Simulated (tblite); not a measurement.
## Geometry relaxation of C$_{6}$H$_{12}$OSi (part 1 of 4)

System: C$_{6}$H$_{12}$OSi.
Method: GFN2-xTB geometry optimisation, gas phase (tblite 0.8.0).

It belongs to a series of runs on one base structure; here: H on Si replaced by isopropenyl.

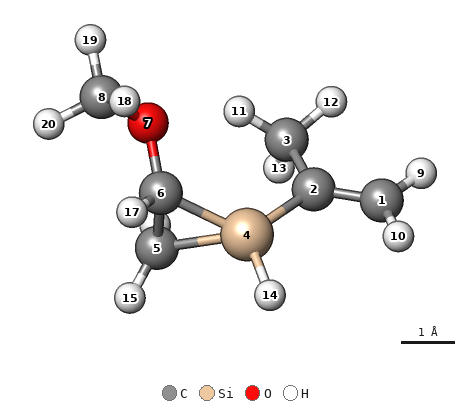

*The starting structure (ball-and-stick view, seen at a tilt; atoms are numbered from 1 in the order of the input).*

Bond lengths as drawn: C–C 1.32 to 1.52 Å, C–H 1.08 to 1.13 Å, C–O 1.38 to 1.40 Å, C–Si 1.84 to 1.88 Å and H–Si 1.48 Å.

## Input
```
{"job": {"kind": "relax", "xc": "GFN2-xTB", "basis": "xTB"}, "charge": 0, "multiplicity": 1}
C     -2.830400     1.105100     0.377700
C     -1.838300     0.331700    -0.024900
C     -1.810700    -1.149200     0.192300
Si    -0.374900     1.077400    -0.863800
C      0.613000    -0.037500    -2.013300
C      1.296200     0.317200    -0.705900
O      1.554700    -0.673800     0.214900
C      2.880300    -0.512100     0.641700
H     -3.697700     0.657600     0.878000
H     -2.793700     2.172800     0.205400
H     -0.823100    -1.544200     0.401500
H     -2.523400    -1.363600     1.045900
H     -2.285700    -1.689900    -0.669500
H     -0.491000     2.458100    -1.370000
H      1.020500     0.437600    -2.923100
H      0.171200    -1.060800    -2.033100
H      2.176000     0.998400    -0.891900
H      3.035500     0.478200     1.107300
H      3.102100    -1.325100     1.388500
H      3.614100    -0.667100    -0.190100
```

The first line tells a small driver script what to run in tblite; the rest is the geometry in Å.

Command:
```bash
OMP_NUM_THREADS=1 python <driver script> task.json out
```

## Output
```
step      E/eV     max force
  0    -670.33629    2.055
  1    -670.56638    0.833
  2    -670.63522    0.561
  3    -670.68096    0.445
  4    -670.71053    0.364
  5    -670.73172    0.336
  6    -670.74830    0.307
  7    -670.75857    0.212
  8    -670.76774    0.219
  9    -670.77630    0.281
 10    -670.78445    0.271
 11    -670.79142    0.183
 12    -670.79681    0.155
 13    -670.80043    0.162
 14    -670.80295    0.115
 15    -670.80483    0.093
 16    -670.80621    0.089
 17    -670.80716    0.079
 18    -670.80783    0.062
 19    -670.80840    0.044
 20    -670.80900    0.053
 21    -670.80960    0.073
 22    -670.81018    0.080
 23    -670.81072    0.057
 24    -670.81125    0.052
 25    -670.81176    0.052
 26    -670.81225    0.052
 27    -670.81272    0.051
 28    -670.81318    0.056
 29    -670.81369    0.046
 30    -670.81433    0.065
 31    -670.81524    0.072
 32    -670.81647    0.097
 33    -670.81788    0.105
 34    -670.81905    0.081
 35    -670.81978    0.079
 36    -670.82032    0.066
 37    -670.82087    0.091
 38    -670.82140    0.082
 39    -670.82186    0.050
 40    -670.82228    0.053
 41    -670.82278    0.058
 42    -670.82344    0.084
 43    -670.82414    0.073
 44    -670.82462    0.040
 45    -670.82483    0.026
 46    -670.82494    0.033
 47    -670.82506    0.032
 48    -670.82519    0.025
 49    -670.82530    0.030
 50    -670.82540    0.029
 51    -670.82549    0.022
 52    -670.82558    0.022
 53    -670.82568    0.021
 54    -670.82576    0.018
 55    -670.82580    0.014
 56    -670.82583    0.012
 57    -670.82586    0.013
 58    -670.82590    0.015
 59    -670.82593    0.014
 60    -670.82597    0.013
 61    -670.82599    0.012
 62    -670.82602    0.014
 63    -670.82604    0.014
 64    -670.82608    0.017
 65    -670.82611    0.017
 66    -670.82616    0.017
 67    -670.82621    0.021
 68    -670.82629    0.030
 69    -670.82640    0.032
 70    -670.82652    0.028
 71    -670.82662    0.027
 72    -670.82673    0.032
 73    -670.82687    0.031
 74    -670.82704    0.035
 75    -670.82720    0.029
 76    -670.82731    0.028
 77    -670.82740    0.022
 78    -670.82749    0.026
 79    -670.82762    0.031
 80    -670.82775    0.028
 81    -670.82787    0.028
 82    -670.82801    0.028
 83    -670.82822    0.042
 84    -670.82852    0.045
 85    -670.82888    0.052
 86    -670.82924    0.045
 87    -670.82964    0.050
 88    -670.83022    0.057
 89    -670.83117    0.095
 90    -670.83296    0.172
 91    -670.83399    0.206
 92    -670.83665    0.175
 93    -670.83898    0.090
 94    -670.84092    0.124
 95    -670.84335    0.156
 96    -670.84279    0.305
 97    -670.84823    0.140
 98    -670.85065    0.100
 99    -670.85594    0.148
100    -670.86436    0.207
101    -670.87091    0.194
102    -670.87678    0.269
103    -670.87783    0.399
104    -670.88575    0.148
105    -670.88837    0.134
106    -670.89194    0.189
107    -670.89502    0.139
108    -670.89883    0.105
109    -670.90153    0.114
110    -670.90280    0.122
111    -670.90410    0.134
112    -670.90633    0.113
113    -670.90906    0.094
114    -670.91027    0.080
115    -670.91156    0.077
116    -670.91276    0.074
117    -670.91385    0.059
118    -670.91472    0.061
119    -670.91540    0.092
120    -670.91607    0.056
121    -670.91662    0.044
122    -670.91721    0.043
123    -670.91754    0.040
124    -670.91787    0.041
125    -670.91807    0.030
126    -670.91823    0.032
127    -670.91842    0.040
128    -670.91871    0.052
129    -670.91909    0.054
130    -670.91950    0.042
131    -670.91986    0.043
132    -670.92016    0.046
133    -670.92044    0.042
134    -670.92069    0.030
135    -670.92087    0.034
136    -670.92096    0.024
137    -670.92106    0.023
138    -670.92118    0.028
139    -670.92150    0.038
140    -670.92184    0.061
141    -670.92244    0.079
142    -670.92301    0.067
143    -670.92356    0.050
144    -670.92394    0.036
145    -670.92419    0.033
146    -670.92439    0.037
147    -670.92456    0.030
148    -670.92469    0.048
149    -670.92483    0.038
150    -670.92504    0.032
151    -670.92524    0.035
152    -670.92558    0.039
153    -670.92598    0.039
154    -670.92644    0.056
155    -670.92688    0.063
156    -670.92728    0.049
157    -670.92747    0.062
158    -670.92792    0.040
159    -670.92823    0.040
160    -670.92859    0.045
161    -670.92890    0.049
162    -670.92926    0.055
163    -670.92957    0.052
164    -670.92993    0.049
165    -670.93026    0.051
166    -670.93079    0.056
167    -670.93150    0.059
168    -670.93240    0.090
169    -670.93337    0.089
170    -670.93447    0.097
171    -670.93577    0.084
172    -670.93718    0.097
173    -670.93783    0.184
174    -670.93884    0.188
175    -670.94022    0.101
176    -670.94101    0.043
177    -670.94245    0.059
178    -670.94293    0.057
179    -670.94357    0.064
180    -670.94392    0.036
181    -670.94414    0.027
182    -670.94425    0.018
183    -670.94432    0.018
184    -670.94440    0.019
185    -670.94450    0.020
186    -670.94460    0.021
187    -670.94470    0.025
188    -670.94478    0.016
189    -670.94484    0.017
190    -670.94491    0.018
191    -670.94495    0.018
192    -670.94499    0.015
193    -670.94502    0.009
```

## Trajectory as extended XYZ (Å, eV, eV/Å), 41 of the 194 frames kept, from step=0 to step=193
```
20
Properties=species:S:1:pos:R:3:forces:R:3 step=0 energy=-670.33629
C    -2.8304    1.1051    0.3777   -0.6290  -0.1090   0.3090
C    -1.8383    0.3317   -0.0249    0.4160  -0.3610  -0.0360
C    -1.8107   -1.1492    0.1923   -1.9310  -0.5480   0.4420
Si   -0.3749    1.0774   -0.8638   -0.9480   1.4010  -0.5280
C     0.6130   -0.0375   -2.0133   -0.8080  -0.4920  -0.4570
C     1.2962    0.3172   -0.7059    1.3640   1.0860  -1.0240
O     1.5547   -0.6738    0.2149    0.9830  -0.1700   0.3770
C     2.8803   -0.5121    0.6417    0.7810  -1.3150   0.7530
H    -3.6977    0.6576    0.8780    0.3040   0.5010  -0.2030
H    -2.7937    2.1728    0.2054   -0.2680  -0.2430   0.1340
H    -0.8231   -1.5442    0.4015   -0.0870   0.0640  -0.0550
H    -2.5234   -1.3636    1.0459    0.9320  -0.0130  -0.6190
H    -2.2857   -1.6899   -0.6695    0.7070   0.4830   0.4780
H    -0.4910    2.4581   -1.3700    0.0760  -0.2240   0.2570
H     1.0205    0.4376   -2.9231   -0.1950  -0.9630   0.5790
H     0.1712   -1.0608   -2.0331    0.9290   0.8520  -0.5150
H     2.1760    0.9984   -0.8919   -0.8330  -0.6190   0.3040
H     3.0355    0.4782    1.1073    0.0170  -0.3650  -0.1160
H     3.1021   -1.3251    1.3885   -0.3060   0.7630  -0.4610
H     3.6141   -0.6671   -0.1901   -0.5040   0.2720   0.3840
20
Properties=species:S:1:pos:R:3:forces:R:3 step=5 energy=-670.73172
C    -2.8394    1.0924    0.3828   -0.1920   0.0820   0.0980
C    -1.8382    0.3220   -0.0170   -0.1190   0.1040   0.0370
C    -1.8570   -1.1542    0.2087   -0.0810  -0.0930   0.0480
Si   -0.4145    1.1224   -0.8969    0.0400   0.1350   0.0240
C     0.5585   -0.0199   -2.0120    0.1650  -0.2160  -0.1970
C     1.3112    0.3419   -0.7438   -0.0190   0.2750   0.0730
O     1.6004   -0.6618    0.1970   -0.0940  -0.1440   0.0020
C     2.9144   -0.5438    0.6652   -0.0570  -0.0930  -0.0120
H    -3.7055    0.6932    0.8808   -0.1040  -0.0160   0.0930
H    -2.8269    2.1540    0.2209   -0.0780   0.0980  -0.0020
H    -0.8609   -1.5314    0.3950    0.2110  -0.0380   0.0670
H    -2.4962   -1.3904    1.0576   -0.0120  -0.0700  -0.0240
H    -2.2461   -1.6701   -0.6685   -0.0200   0.0340  -0.0460
H    -0.4906    2.4954   -1.3597   -0.0310   0.1130   0.0730
H     1.0135    0.3475   -2.9126    0.0710  -0.0220  -0.2440
H     0.2472   -1.0455   -2.0891    0.0640  -0.2070  -0.0340
H     2.1673    0.9942   -0.8916   -0.0620   0.0560  -0.1340
H     3.0578    0.4414    1.1146    0.1550   0.0700   0.1880
H     3.0904   -1.3214    1.4079   -0.0770   0.0070  -0.0540
H     3.6093   -0.6551   -0.1717    0.2410  -0.0780   0.0440
20
Properties=species:S:1:pos:R:3:forces:R:3 step=10 energy=-670.78445
C    -2.8746    1.1038    0.4021    0.0670  -0.0420  -0.0210
C    -1.8646    0.3386   -0.0025    0.0660   0.0360  -0.0420
C    -1.8563   -1.1529    0.2169    0.0510   0.1860  -0.0330
Si   -0.4260    1.1283   -0.9219   -0.1060  -0.2390  -0.0730
C     0.5754   -0.0383   -2.0381   -0.0780   0.0720   0.0190
C     1.3047    0.3673   -0.7550    0.0510  -0.1010  -0.0960
O     1.6122   -0.6507    0.1782    0.0050   0.1020  -0.0480
C     2.9215   -0.5495    0.6667    0.0010   0.0370   0.0070
H    -3.7391    0.7019    0.9104    0.0510   0.0300   0.0190
H    -2.8674    2.1691    0.2294   -0.0900  -0.0780   0.0340
H    -0.8483   -1.5215    0.4051   -0.0490   0.1090  -0.0160
H    -2.4952   -1.4199    1.0555   -0.0270   0.0000   0.0100
H    -2.2370   -1.6535   -0.6737    0.0320   0.0120  -0.0100
H    -0.4999    2.5319   -1.3317   -0.0130  -0.1490   0.0780
H     1.0260    0.3084   -2.9595   -0.0080  -0.0020   0.0640
H     0.2947   -1.0813   -2.1060    0.0330   0.0640   0.0850
H     2.1563    1.0159   -0.9252    0.0420   0.1000  -0.0290
H     3.0944    0.4188    1.1510   -0.0110   0.0460   0.0190
H     3.0629   -1.3328    1.4038   -0.0630  -0.1600   0.0570
H     3.6553   -0.6729   -0.1377    0.0500  -0.0240  -0.0240
20
Properties=species:S:1:pos:R:3:forces:R:3 step=14 energy=-670.80295
C    -2.8841    1.1060    0.4097   -0.0010   0.0150   0.0010
C    -1.8719    0.3496   -0.0014   -0.0440  -0.0430  -0.0170
C    -1.8538   -1.1349    0.2173   -0.0500  -0.0800   0.0080
Si   -0.4409    1.0985   -0.9464    0.0550   0.0470   0.0640
C     0.5800   -0.0435   -2.0516    0.0420  -0.0360   0.0030
C     1.3132    0.3733   -0.7777    0.0000   0.1040   0.0490
O     1.6229   -0.6317    0.1656    0.0250  -0.0400  -0.0380
C     2.9283   -0.5515    0.6717   -0.0080  -0.0370   0.0080
H    -3.7419    0.7055    0.9289    0.0620  -0.0490   0.0340
H    -2.9007    2.1683    0.2369   -0.0110   0.0300  -0.0160
H    -0.8454   -1.4948    0.4080    0.0190   0.0680   0.0050
H    -2.4960   -1.4254    1.0468   -0.0110   0.0680   0.0320
H    -2.2263   -1.6399   -0.6744    0.0470   0.0110  -0.0530
H    -0.5077    2.5110   -1.3029   -0.0250  -0.0430  -0.0200
H     1.0292    0.2983   -2.9725   -0.0290   0.0000  -0.0370
H     0.3168   -1.0893   -2.0933    0.0040  -0.0490  -0.0100
H     2.1524    1.0414   -0.9462    0.0130   0.0330  -0.0080
H     3.1065    0.4118    1.1688   -0.0060  -0.0480  -0.0070
H     3.0347   -1.3565    1.3994   -0.0380   0.0260  -0.0130
H     3.6795   -0.6855   -0.1189   -0.0450   0.0210   0.0160
20
Properties=species:S:1:pos:R:3:forces:R:3 step=19 energy=-670.80840
C    -2.8864    1.1081    0.4120   -0.0020  -0.0100   0.0060
C    -1.8798    0.3488   -0.0067    0.0220   0.0330  -0.0160
C    -1.8578   -1.1345    0.2169    0.0110   0.0380  -0.0060
Si   -0.4390    1.0916   -0.9426   -0.0010   0.0210  -0.0190
C     0.5871   -0.0471   -2.0520   -0.0320   0.0190  -0.0100
C     1.3195    0.3845   -0.7804    0.0070  -0.0070  -0.0200
O     1.6286   -0.6297    0.1525   -0.0370  -0.0220   0.0040
C     2.9266   -0.5568    0.6724   -0.0120  -0.0100  -0.0020
H    -3.7305    0.6964    0.9442    0.0120  -0.0020   0.0210
H    -2.9128    2.1710    0.2361    0.0050  -0.0270   0.0020
H    -0.8432   -1.4736    0.4120   -0.0020  -0.0090   0.0300
H    -2.5005   -1.4161    1.0492   -0.0080  -0.0060  -0.0320
H    -2.2134   -1.6371   -0.6833    0.0130  -0.0270   0.0260
H    -0.5170    2.5008   -1.3007   -0.0180   0.0070  -0.0350
H     1.0219    0.2932   -2.9813   -0.0170   0.0060   0.0010
H     0.3297   -1.0965   -2.0893    0.0350   0.0120   0.0200
H     2.1549    1.0572   -0.9526    0.0140   0.0010   0.0190
H     3.1074    0.4005    1.1751   -0.0160   0.0290   0.0290
H     3.0181   -1.3630    1.3980   -0.0050  -0.0290   0.0080
H     3.6814   -0.6870   -0.1118    0.0300  -0.0160  -0.0260
20
Properties=species:S:1:pos:R:3:forces:R:3 step=24 energy=-670.81125
C    -2.8857    1.1060    0.4153    0.0250   0.0020   0.0040
C    -1.8785    0.3540   -0.0141    0.0030  -0.0320   0.0200
C    -1.8541   -1.1276    0.2155    0.0200  -0.0290   0.0140
Si   -0.4366    1.0980   -0.9456   -0.0300  -0.0190  -0.0260
C     0.5852   -0.0430   -2.0538    0.0350   0.0020   0.0080
C     1.3236    0.3896   -0.7855   -0.0160   0.0040   0.0090
O     1.6256   -0.6323    0.1440    0.0160   0.0340  -0.0150
C     2.9217   -0.5628    0.6722   -0.0110   0.0060   0.0020
H    -3.7175    0.6878    0.9619    0.0010   0.0160  -0.0100
H    -2.9179    2.1671    0.2362   -0.0180   0.0140   0.0180
H    -0.8422   -1.4637    0.4278    0.0150  -0.0060   0.0230
H    -2.5075   -1.4085    1.0387   -0.0150   0.0050   0.0150
H    -2.1980   -1.6452   -0.6803    0.0280   0.0130  -0.0210
H    -0.5304    2.5016   -1.3188    0.0010   0.0200  -0.0320
H     1.0096    0.2951   -2.9883    0.0130   0.0150  -0.0020
H     0.3486   -1.0973   -2.0795   -0.0220   0.0120  -0.0050
H     2.1614    1.0626   -0.9474   -0.0010  -0.0210  -0.0060
H     3.0977    0.3937    1.1833   -0.0100  -0.0370  -0.0200
H     3.0068   -1.3730    1.3957   -0.0020  -0.0050  -0.0180
H     3.6832   -0.6916   -0.1096   -0.0320   0.0080   0.0400
20
Properties=species:S:1:pos:R:3:forces:R:3 step=29 energy=-670.81369
C    -2.8789    1.1045    0.4217   -0.0160   0.0000   0.0080
C    -1.8742    0.3525   -0.0140    0.0040   0.0250   0.0030
C    -1.8459   -1.1288    0.2204   -0.0080   0.0180   0.0070
Si   -0.4438    1.1005   -0.9610    0.0310   0.0200   0.0160
C     0.5909   -0.0382   -2.0569   -0.0320  -0.0020  -0.0310
C     1.3226    0.3988   -0.7890   -0.0020   0.0150   0.0010
O     1.6199   -0.6289    0.1350   -0.0280  -0.0170   0.0260
C     2.9114   -0.5689    0.6733   -0.0040  -0.0080   0.0030
H    -3.7062    0.6862    0.9744   -0.0070  -0.0160   0.0080
H    -2.9267    2.1657    0.2433    0.0400  -0.0050  -0.0050
H    -0.8359   -1.4590    0.4530   -0.0150  -0.0020   0.0200
H    -2.5175   -1.4034    1.0323    0.0220  -0.0260  -0.0130
H    -2.1706   -1.6477   -0.6828    0.0360   0.0090   0.0180
H    -0.5418    2.5040   -1.3465    0.0040  -0.0450  -0.0060
H     1.0064    0.3016   -2.9942    0.0410  -0.0040  -0.0030
H     0.3580   -1.0930   -2.0741   -0.0160  -0.0080  -0.0370
H     2.1670    1.0636   -0.9467   -0.0110   0.0260  -0.0140
H     3.0870    0.3818    1.1904   -0.0020   0.0130   0.0320
H     2.9931   -1.3866    1.3885   -0.0330   0.0010   0.0030
H     3.6801   -0.6940   -0.0993   -0.0040   0.0050  -0.0350
20
Properties=species:S:1:pos:R:3:forces:R:3 step=34 energy=-670.81905
C    -2.8673    1.1017    0.4406    0.0280  -0.0040  -0.0120
C    -1.8612    0.3576   -0.0063    0.0090  -0.0310   0.0200
C    -1.8240   -1.1225    0.2371    0.0360  -0.0170  -0.0050
Si   -0.4485    1.1069   -0.9830   -0.0130  -0.0210   0.0350
C     0.5952   -0.0260   -2.0744    0.0150  -0.0120   0.0030
C     1.3188    0.4151   -0.8009   -0.0200  -0.0350  -0.0180
O     1.5921   -0.6171    0.1276    0.0300   0.0500  -0.0130
C     2.8804   -0.5815    0.6758   -0.0020   0.0230   0.0200
H    -3.6838    0.6743    1.0041    0.0190   0.0290  -0.0070
H    -2.9191    2.1620    0.2586   -0.0050  -0.0020   0.0080
H    -0.8277   -1.4485    0.5270    0.0390   0.0710   0.0070
H    -2.5308   -1.4085    1.0142   -0.0180  -0.0030  -0.0390
H    -2.0820   -1.6471   -0.6831   -0.0230  -0.0120   0.0100
H    -0.5643    2.4900   -1.4201   -0.0060   0.0350   0.0170
H     1.0270    0.3137   -3.0047   -0.0110  -0.0020  -0.0110
H     0.3630   -1.0808   -2.0927    0.0140  -0.0190  -0.0380
H     2.1682    1.0768   -0.9538   -0.0350  -0.0300   0.0190
H     3.0590    0.3540    1.2220   -0.0030  -0.0070  -0.0020
H     2.9416   -1.4167    1.3723    0.0070  -0.0110  -0.0020
H     3.6582   -0.6927   -0.0924   -0.0620  -0.0010   0.0110
```

The GFN2-xTB geometry optimisation behind this (20 atoms in its input) took 5.3 s on one thread of Intel Xeon at 2.5 GHz, with a peak memory of 0.18 GiB. The host was shared with other jobs, which can slow a run.
